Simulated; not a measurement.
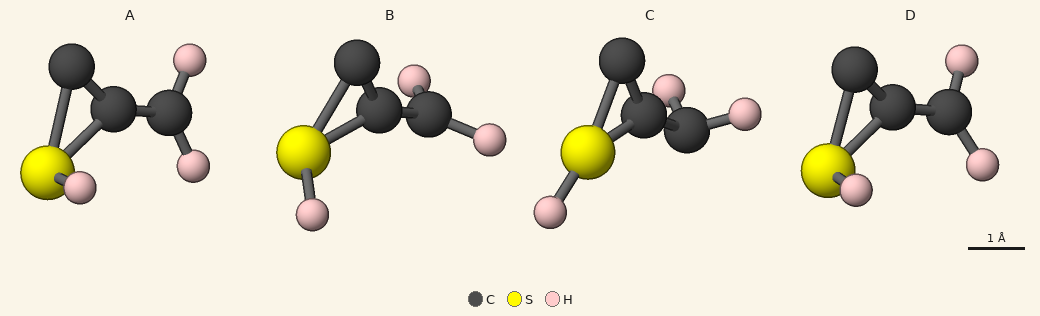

4 geometries from one relaxation of C₃H₃S (charge +1), in shuffled order. The picture is a ball-and-stick view, seen from a free direction.



Level of theory: RKS PBE-D4/def2-SVP. Set-up: force threshold 0.03 eV/Å; at most 250 steps.

**Order the frames from highest to lowest energy.**

C, B, D, A. They are steps 0, 3, 7, 16, at +474.2 kJ/mol, +141.2 kJ/mol, +11.9 kJ/mol relative to the last. The energy falls by 474.2 kJ/mol in 15 accepted moves (16 points after the start). The largest force component goes from 4 to 0.017 eV/Å. The line search rejected the trial step at point 11 of the run, counted from 0. An H atom moves most after the best rigid fit: 1.15 Å. Largest moves by element: H 1.15 Å, S 0.65 Å, C 0.58 Å. Among the contacts that change: C–S 1.762 → 1.956 Å, C–S 1.643 → 1.832 Å, C–C 1.440 → 1.360 Å, C–C 1.428 → 1.386 Å. Bond angles that change, for instance: C–S–H 160.7° → 93.7°, C–S–H 149.8° → 104.0°, C–C–H 107.5° → 122.7°. The run took 19 s on 2 threads of Arm Neoverse V1, with other jobs on the host.
